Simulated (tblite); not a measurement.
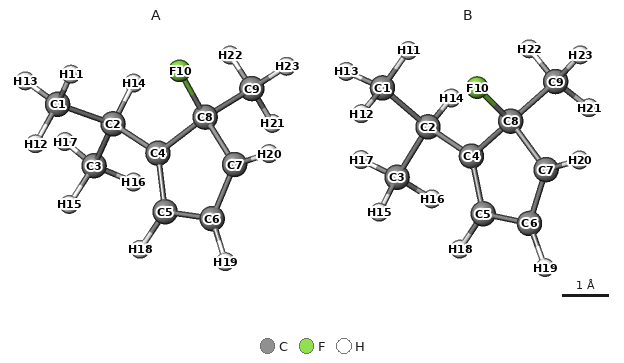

Two geometries of C9H13F, drawn at one scale. One is the start of a relaxation, the other its converged end. Style: ball-and-stick. Shown at a tilt.

Method: tblite, GFN2-xTB geometry optimisation, gas phase. 

### Which geometry has the lower energy?

Structure A is the relaxed one. H11 moves most after the best rigid fit: 0.93 Å. By element the largest moves are H 0.93 Å, F 0.52 Å, C 0.50 Å. Some distances before and after: C9–H23 1.130 → 1.087 Å, C4–C8 1.486 → 1.522 Å, C1–H11 1.119 → 1.086 Å, C4–C5 1.310 → 1.340 Å. Among the angles between lasting bonds that change: C3–C2–C4 107.0° → 112.0°, C4–C5–H18 122.0° → 126.8°, H11–C1–H13 112.9° → 108.8°. Among other motions, torsion angles change about C2–C4 by about 30°. After 127 geometry steps the energy has fallen by 0.428 eV. Cost: 0.83 s on 1 thread of Arm Neoverse V2, on a shared host.
